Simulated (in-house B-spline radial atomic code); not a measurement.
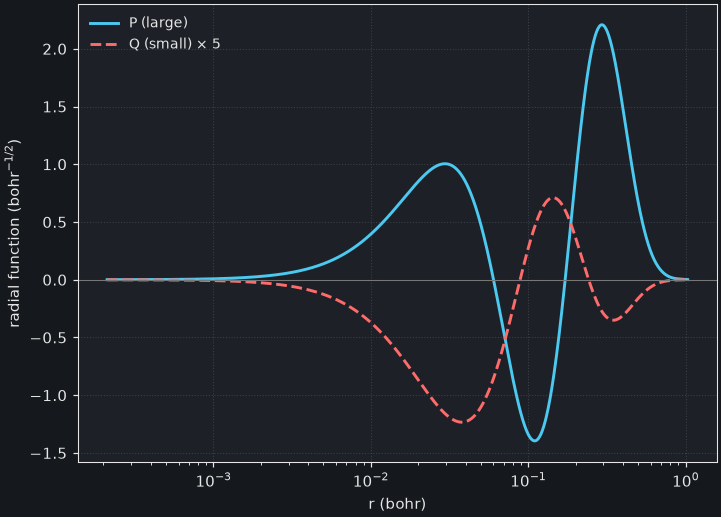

System: Am⁶²⁺ (Z = 95, 33 electrons), configuration [Ar] 3d10 4s2 4p3 (open shells shared over both j by 2j + 1). Theory: Dirac-Hartree-Fock, average of configuration, Fermi nucleus, basis-set limit (computed with an in-house B-spline radial code).

```
Z = 95
electrons = 33.0
configuration = [Ar] 3d10 4s2 4p3
hamiltonian = dirac
method = hf
spin_polarised = False
nucleus = fermi
rms_radius = 5.9048
mass_number = 243
atomic_mass = 243.061379889
speed_of_light = 137.035999084
```

The plot shows the large and small radial components of one occupied spinor.

**Which spinor (n, l, j) is it?**

It is 4p3/2. The spinor has κ = −2: the large component has l = 1 and 2 radial nodes (r = 0.0602 and 0.172 bohr), the small one has l = 2. The small component carries 0.47 % of the norm; ⟨r⟩ = 0.294 bohr and the eigenvalue is −4199 eV. The nodes of P give n − l − 1 and its extent picks the shell; Q has as many nodes as P for κ < 0 and one more for κ > 0.

Cost: a run of the calculation behind this took 0.62 s on one thread (processor not recorded).
